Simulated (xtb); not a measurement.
# BH3SO (SMILES OBS) at GFN2-xTB (ALPB toluene)

What is the bond dissociation energy of BH3SO at GFN2-xTB (ALPB toluene)? 

Program for the calculation: xtb 6.7.1 later snapshot.

## Step 1: Starting point

The species is BH3SO (6 atoms), meant as a singlet with charge 0. As SMILES, `OBS`. The shape is that of a PBE0-D4/def2-TZVP optimisation. This is one conformer, not always the lowest. The run starts from this shape.

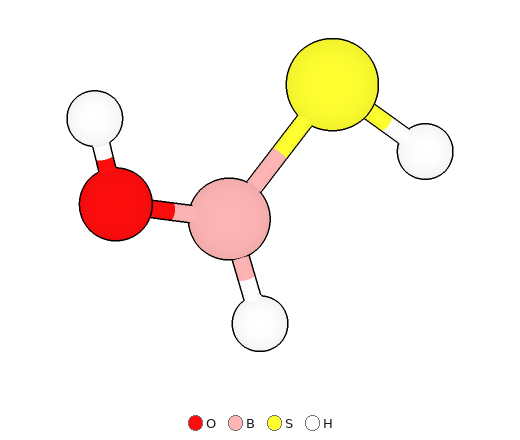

Viewed from a chosen angle; oxygen red, boron pink, sulfur yellow, hydrogen white.

## Step 2: A structure relaxation at GFN2-xTB (ALPB toluene)

Contents of geom.xyz:

```xyz
6
BH3OS
O     -1.10440    -0.09040    -1.00180
B      0.05460     0.16970    -0.35810
S      0.33690    -0.39250     1.34210
H     -1.75310    -0.58710    -0.49540
H      0.89430     0.78360    -0.94190
H      1.57170     0.11660     1.45510
```

Launch:

```
xtb geom.xyz --opt --gfn 2 --chrg 0 --alpb toluene --parallel 1 > out.txt
```

The program printed:

```text
* xtb version 6.7.1
[...]
      * Solvation model:               ALPB
        Solvent                        toluene
[...]
        Solvent mass                       7.8110E+01 g/mol
[...]
          :  # basis functions                  21          :
[...]
          :  # electrons                        18          :
[...]
          :  Hamiltonian                  GFN2-xTB          :
[...]
          :  net charge                          0          :
          :  unpaired electrons                  0          :
[...]
   *** convergence criteria satisfied after 12 iterations ***
[...]
   *** GEOMETRY OPTIMIZATION CONVERGED AFTER 8 ITERATIONS ***
[...]
   *** convergence criteria satisfied after 3 iterations ***
[...]
         ::                     SUMMARY                     ::
         :::::::::::::::::::::::::::::::::::::::::::::::::::::
         :: total energy             -10.144658939843 Eh    ::
         :: w/o Gsasa/hb/shift       -10.139730074195 Eh    ::
         :: gradient norm              0.000349043239 Eh/a0 ::
         :: HOMO-LUMO gap              4.938404674104 eV    ::
         ::.................................................::
         :: SCC energy               -10.209871348605 Eh    ::
         :: -> isotropic ES            0.051430647192 Eh    ::
         :: -> anisotropic ES          0.000804137709 Eh    ::
         :: -> anisotropic XC          0.000436688450 Eh    ::
         :: -> dispersion             -0.002165533347 Eh    ::
         :: -> Gsolv                  -0.005932774163 Eh    ::
         ::    -> Gelec               -0.001003908515 Eh    ::
         ::    -> Gsasa               -0.007137008786 Eh    ::
         ::    -> Ghb                  0.000000000000 Eh    ::
         ::    -> Gshift               0.002208143139 Eh    ::
[...]
         9        2.0000           -0.3926396             -10.6843 (HOMO)
        10                         -0.2111566              -5.7459 (LUMO)
[...]
     #   Z          covCN         q      C6AA      α(0)
     1   8          1.597    -0.426    21.398     6.243
     2   5          2.626     0.382    16.291     6.822
     3  16          1.825    -0.363   156.957    21.087
     4   1          0.805     0.324     0.654     1.270
     5   1          0.939    -0.089     5.189     3.561
     6   1          0.923     0.172     1.251     1.749
[...]
          | TOTAL ENERGY              -10.144658939843 Eh   |
          | GRADIENT NORM               0.000349043239 Eh/α |
          | HOMO-LUMO GAP               4.938404674104 eV   |
           -------------------------------------------------
[...]
```

Standard error:

```text
normal termination of xtb
```

It also wrote xtbopt.xyz:

```text
6
 energy: -10.144658939843 gnorm: 0.000349043239 xtb: 6.7.1
O           -1.08855826925562       -0.08952971287499       -0.98607723180981
B            0.05025613892068        0.16750131198829       -0.36176705876107
S            0.36180190124567       -0.38044879834141        1.34139698529208
H           -1.77292539368543       -0.58269647755063       -0.52753371026294
H            0.86738726376447        0.77130611116601       -0.93913390553028
H            1.58203835901023        0.11376756561273        1.47311492107201
```

Run time: 0.055 s. Hardware: 1 thread of Arm Neoverse N1, shared host.

The path in brief:

```
step  energy from the first frame kept (eV)
   0                                 0.0000
   1                                -0.0222
   2                                -0.0274
   3                                -0.0285
   4                                -0.0291
   5                                -0.0286
   6                                -0.0292
   7                                -0.0292
```

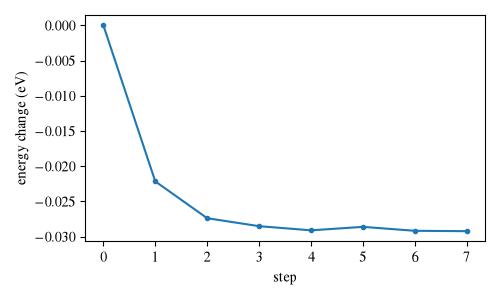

Energy along the run.

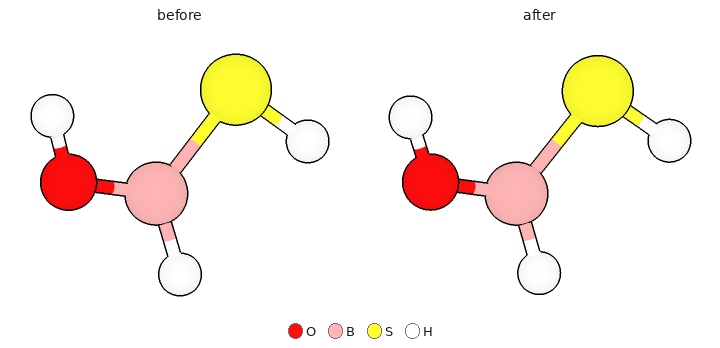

Before and after, at one scale.

After the run. Bond lengths: O1–B2 1.324 Å, B2–S3 1.816 Å, O1–H4 0.960 Å, B2–H5 1.169 Å, S3–H6 1.323 Å. Angles: O1–B2–S3 122.1°, O1–B2–H5 118.0°, S3–B2–H5 120.0°, B2–O1–H4 119.2°, B2–S3–H6 98.0°.

## Step 3: BH2O: a structure relaxation at GFN2-xTB (ALPB toluene)

Contents of mol.xyz:

```xyz
4

O     -1.104400    -0.090400    -1.001800
B      0.054600     0.169700    -0.358100
H     -1.753100    -0.587100    -0.495400
H      0.894300     0.783600    -0.941900
```

Launch:

```
xtb mol.xyz --alpb toluene --gfn 2 --opt --uhf 1 > run.log 2> xtb.err
```

The program printed:

```text
* xtb version 6.7.1
[...]
      * Solvation model:               ALPB
        Solvent                        toluene
[...]
        Solvent mass                       7.8110E+01 g/mol
[...]
          :  # basis functions                  10          :
[...]
          :  # electrons                        11          :
[...]
          :  Hamiltonian                  GFN2-xTB          :
[...]
          :  net charge                          0          :
          :  unpaired electrons                  1          :
[...]
   *** convergence criteria satisfied after 11 iterations ***
[...]
   *** GEOMETRY OPTIMIZATION CONVERGED AFTER 7 ITERATIONS ***
[...]
   *** convergence criteria satisfied after 3 iterations ***
[...]
         ::                     SUMMARY                     ::
         :::::::::::::::::::::::::::::::::::::::::::::::::::::
         :: total energy              -6.259978063281 Eh    ::
         :: w/o Gsasa/hb/shift        -6.257051038185 Eh    ::
         :: gradient norm              0.000131649505 Eh/a0 ::
         :: HOMO-LUMO gap              2.081897648127 eV    ::
         ::.................................................::
         :: SCC energy                -6.305098409645 Eh    ::
         :: -> isotropic ES            0.035497078477 Eh    ::
         :: -> anisotropic ES          0.001866257288 Eh    ::
         :: -> anisotropic XC         -0.000244967344 Eh    ::
         :: -> dispersion             -0.000762757589 Eh    ::
         :: -> Gsolv                  -0.004359064640 Eh    ::
         ::    -> Gelec               -0.001432039544 Eh    ::
         ::    -> Gsasa               -0.005135168235 Eh    ::
         ::    -> Ghb                  0.000000000000 Eh    ::
         ::    -> Gshift               0.002208143139 Eh    ::
[...]
         6        1.0000           -0.2629426              -7.1550 (HOMO)
         7                         -0.1864342              -5.0731 (LUMO)
[...]
     #   Z          covCN         q      C6AA      α(0)
     1   8          1.594    -0.425    21.379     6.240
     2   5          1.724     0.236    37.266    12.864
     3   1          0.805     0.305     0.707     1.321
     4   1          0.936    -0.115     6.116     3.867
[...]
          | TOTAL ENERGY               -6.259978063281 Eh   |
          | GRADIENT NORM               0.000131649505 Eh/α |
          | HOMO-LUMO GAP               2.081897648127 eV   |
           -------------------------------------------------
[...]
```

Standard error:

```text
normal termination of xtb
```

It also wrote xtbopt.xyz:

```text
4
 energy: -6.259978063281 gnorm: 0.000131649505 xtb: 6.7.1
O           -1.07236234562856       -0.09100391339932       -0.96460773447520
B            0.07047826648390        0.17019474752926       -0.34156258506687
H           -1.77208305861680       -0.58237079342753       -0.52829921780910
H            0.86536713776146        0.77897995929759       -0.96273046264883
```

Wall time 0.034 s (1 thread of Arm Neoverse N1, shared host).

Step by step:

```
step  energy from the first frame kept (eV)
   0                                 0.0000
   1                                -0.0166
   2                                -0.0234
   3                                -0.0250
   4                                -0.0255
   5                                -0.0254
   6                                -0.0255
```

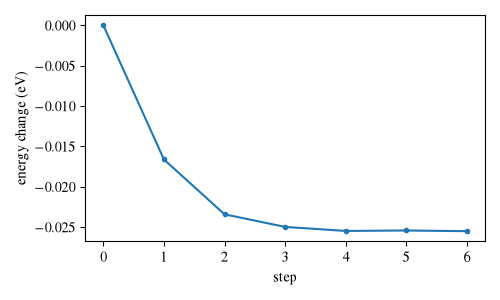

Energy along the run.

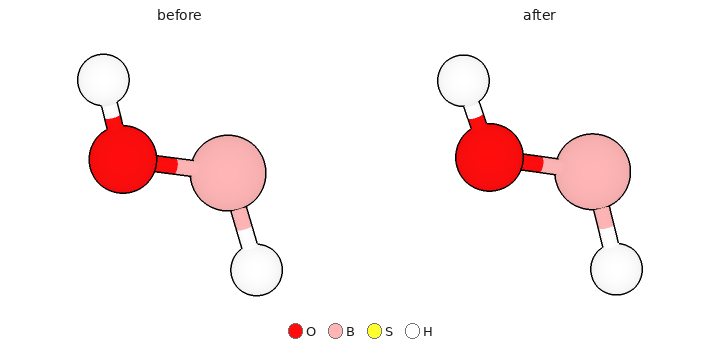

Before and after, at one scale.

After the run. Bond lengths: O1–B2 1.328 Å, O1–H3 0.960 Å, B2–H4 1.178 Å. Angles: O1–B2–H4 115.8°, B2–O1–H3 121.0°.

## Step 4: HS: a geometry optimisation at GFN2-xTB (ALPB toluene)

Contents of input.xyz:

```xyz
2

S      0.336900    -0.392500     1.342100
H      1.571700     0.116600     1.455100
```

Launch:

```
xtb input.xyz --uhf 1 --alpb toluene --gfn2 -o > input.out
```

The program printed:

```text
* xtb version 6.7.1
[...]
      * Solvation model:               ALPB
        Solvent                        toluene
[...]
        Solvent mass                       7.8110E+01 g/mol
[...]
          :  # basis functions                  11          :
[...]
          :  # electrons                         7          :
[...]
          :  Hamiltonian                  GFN2-xTB          :
[...]
          :  net charge                          0          :
          :  unpaired electrons                  1          :
[...]
   *** convergence criteria satisfied after 9 iterations ***
[...]
   *** GEOMETRY OPTIMIZATION CONVERGED AFTER 4 ITERATIONS ***
[...]
   *** convergence criteria satisfied after 3 iterations ***
[...]
         ::                     SUMMARY                     ::
         :::::::::::::::::::::::::::::::::::::::::::::::::::::
         :: total energy              -3.705474755225 Eh    ::
         :: w/o Gsasa/hb/shift        -3.703512869604 Eh    ::
         :: gradient norm              0.000048943521 Eh/a0 ::
         :: HOMO-LUMO gap              6.688645882679 eV    ::
         ::.................................................::
         :: SCC energy                -3.715053988322 Eh    ::
         :: -> isotropic ES            0.003435156350 Eh    ::
         :: -> anisotropic ES         -0.000180146357 Eh    ::
         :: -> anisotropic XC          0.000313950074 Eh    ::
         :: -> dispersion             -0.000148654225 Eh    ::
         :: -> Gsolv                  -0.002655083295 Eh    ::
         ::    -> Gelec               -0.000693197674 Eh    ::
         ::    -> Gsasa               -0.004170028759 Eh    ::
         ::    -> Ghb                  0.000000000000 Eh    ::
         ::    -> Gshift               0.002208143139 Eh    ::
[...]
         4        1.5000           -0.4093394             -11.1387 (HOMO)
         5                         -0.1635361              -4.4500 (LUMO)
[...]
     #   Z          covCN         q      C6AA      α(0)
     1  16          0.923    -0.190   147.129    20.516
     2   1          0.923     0.190     1.150     1.677
[...]
molecular dipole:
                 x           y           z       tot (Debye)
 q only:        0.440       0.182       0.040
   full:        0.546       0.225       0.050       1.507
molecular quadrupole (traceless):
[...]
          | TOTAL ENERGY               -3.705474755225 Eh   |
          | GRADIENT NORM               0.000048943521 Eh/α |
          | HOMO-LUMO GAP               6.688645882679 eV   |
           -------------------------------------------------
[...]
```

Standard error:

```text
normal termination of xtb
```

It took 0.034 s on 1 thread of Arm Neoverse N1, shared host.

Step by step:

```
step  energy from the first frame kept (eV)
   0                                 0.0000
   1                                -0.0009
   2                                -0.0011
   3                                -0.0011
```

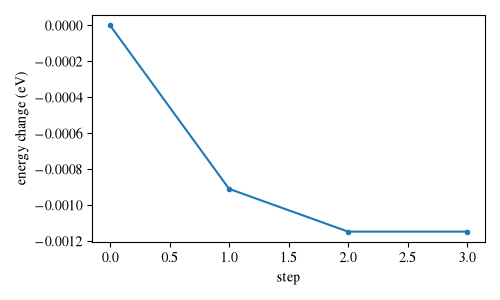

Energy along the run.

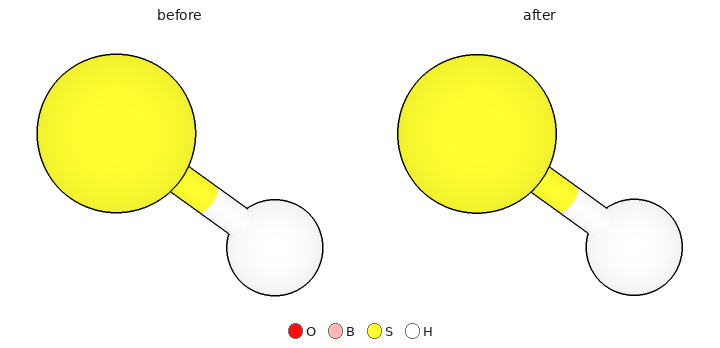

Before and after, at one scale.

After the run. Bond lengths: S1–H2 1.330 Å.

## Step 5: Summary of results

Level: GFN2-xTB (ALPB toluene).

```
                                                                    quantity         value
                                    run 1, GFN2-xTB: total energy at the end  -10.14466 Eh
                                              run 1, GFN2-xTB: dipole moment        0.62 D
                                                run 1, GFN2-xTB: HOMO energy     -10.68 eV
                                                run 1, GFN2-xTB: LUMO energy      -5.75 eV
                                              run 1, GFN2-xTB: HOMO–LUMO gap       4.94 eV
                                          run 1, GFN2-xTB: dispersion energy  -5.69 kJ/mol
                                 run 1, GFN2-xTB: solvent term in the energy  -15.6 kJ/mol
                             run 1, GFN2-xTB: mean polarisability (D4 model)    40.7 bohr³
                                               BH2O: total energy at the end   -6.25998 Eh
                                                         BH2O: dipole moment        2.10 D
                                           BH2O: HOMO energy (partly filled)      -7.16 eV
                                                           BH2O: LUMO energy      -5.07 eV
                                                     BH2O: dispersion energy  -2.00 kJ/mol
                                            BH2O: solvent term in the energy  -11.4 kJ/mol
                                        BH2O: mean polarisability (D4 model)    24.3 bohr³
                                                 HS: total energy at the end   -3.70547 Eh
                                                           HS: dipole moment        1.51 D
                                             HS: HOMO energy (partly filled)     -11.14 eV
                                                             HS: LUMO energy      -4.45 eV
                                                             HS: bond length       1.330 Å
                                                       HS: dispersion energy  -0.39 kJ/mol
                                              HS: solvent term in the energy   -7.0 kJ/mol
                                          HS: mean polarisability (D4 model)    22.2 bohr³
dissociation energy into BH2O and HS (relaxed fragments, no zero-point term)      4.876 eV
```

What this shows: The method runs without spin polarisation, so open shells lack the exchange term that lowers high spin: such energies come out too high. The dissociation energy into BH2O and HS (relaxed fragments, no zero-point term) is 4.88 eV (112 kcal/mol). The optimisation (run 1, GFN2-xTB) took 8 steps and changed the energy by -0.029 eV. Mulliken charges (run 1, GFN2-xTB) run from -0.43 on O1 to +0.38 on B2. The optimisation (BH2O) took 7 steps and changed the energy by -0.026 eV. Mulliken charges (BH2O) run from -0.43 on O1 to +0.30 on H3.
